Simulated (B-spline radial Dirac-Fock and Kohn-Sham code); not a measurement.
Actinium in charge state +1 (Ac⁺) in the configuration [Rn] 5f1 7s1, which is not the ground configuration. Method: the impulse approximation on the Dirac–Fock momentum density (average of configuration) (computed with a B-spline radial code).

What should this plot look like? The total Compton profile J(pz).

J(0) = 12.2 a.u.⁻¹; the profile falls to half at pz ≈ 1.4 a.u. and is 5.18 at 2 a.u. and 2.87 at 4 a.u. Its area over all pz is the number of electrons, 88.

Here it is:

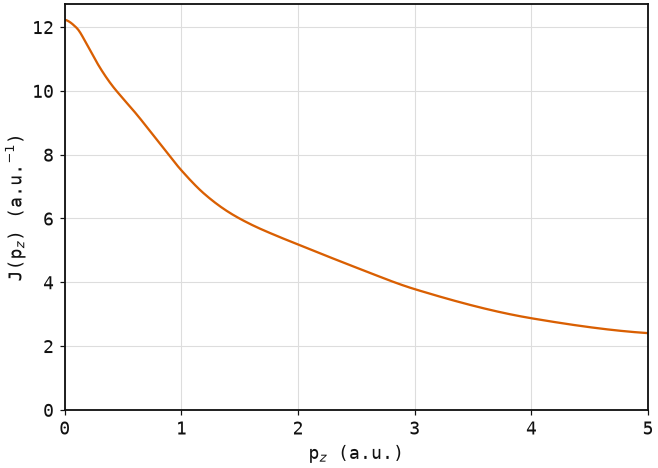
